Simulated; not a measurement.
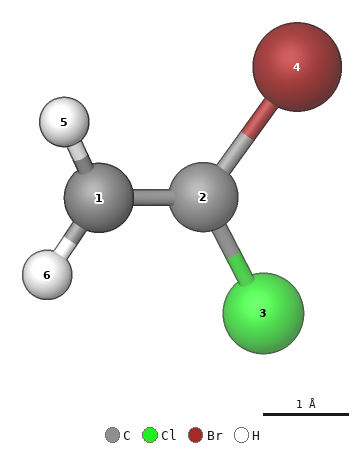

C2H2BrCl, before the relaxation. The picture is a ball-and-stick view, seen at a tilt.

The start comes from PBE-D4/def2-SVP.

The calculation used an electronic-structure code, RKS PBE0-D4/def2-TZVP.

The input:
```yaml
crystal:
  periodic: [false, false, false]
  atoms:
    - {symbol: C, position_ang: [0.544075, 0.243383, 0.548495]}
    - {symbol: C, position_ang: [-0.356845, -0.137456, -0.371898]}
    - {symbol: Cl, position_ang: [-1.492929, 0.954196, -1.094310]}
    - {symbol: Br, position_ang: [-0.482592, -1.931967, -0.985818]}
    - {symbol: H, position_ang: [1.245427, -0.484145, 0.979547]}
    - {symbol: H, position_ang: [0.584964, 1.291989, 0.877784]}
basis:
  gaussian: {orbitals: def2-TZVP}
hamiltonian: {xc: pbe0, dispersion: d4}
relax: {f_tol: 0.005, max_steps: 150}
```

What does the optimiser find from here?

The atom that moves furthest after the best rigid fit is Cl3 (0.028 Å). Largest moves by element: Cl 0.028 Å, H 0.026 Å, Br 0.025 Å, C 0.012 Å. Among the contacts that change: C1–C2 1.343 → 1.321 Å, C2–Cl3 1.733 → 1.713 Å, C2–Br4 1.901 → 1.881 Å, C1–H5 1.099 → 1.081 Å. Over 5 geometry steps the energy falls by 0.037 eV. Largest force component: 0.57 eV/Å at the start, 0.00062 eV/Å at the end.

Step by step:

```json
{"step": "0", "E − E(0), eV": "0.0000", "largest force component, eV/Å": "0.5741"}
{"step": "1", "E − E(0), eV": "-0.0341", "largest force component, eV/Å": "0.1720"}
{"step": "2", "E − E(0), eV": "-0.0368", "largest force component, eV/Å": "0.0598"}
{"step": "3", "E − E(0), eV": "-0.0368", "largest force component, eV/Å": "0.0196"}
{"step": "4", "E − E(0), eV": "-0.0369", "largest force component, eV/Å": "0.0062"}
{"step": "5", "E − E(0), eV": "-0.0369", "largest force component, eV/Å": "0.0006"}
```

Final geometry:

```xyz
6

C     0.5356    0.2405    0.5400
C    -0.3501   -0.1354   -0.3652
Cl   -1.4722    0.9453   -1.0781
Br   -0.4748   -1.9116   -0.9730
H     1.2262   -0.4747    0.9648
H     0.5774    1.2719    0.8653
```

Timing: a run of the PBE0-D4/def2-TZVP relaxation behind this (6 atoms in its input) took 13 s on 2 threads (processor not recorded). The program was a development build.
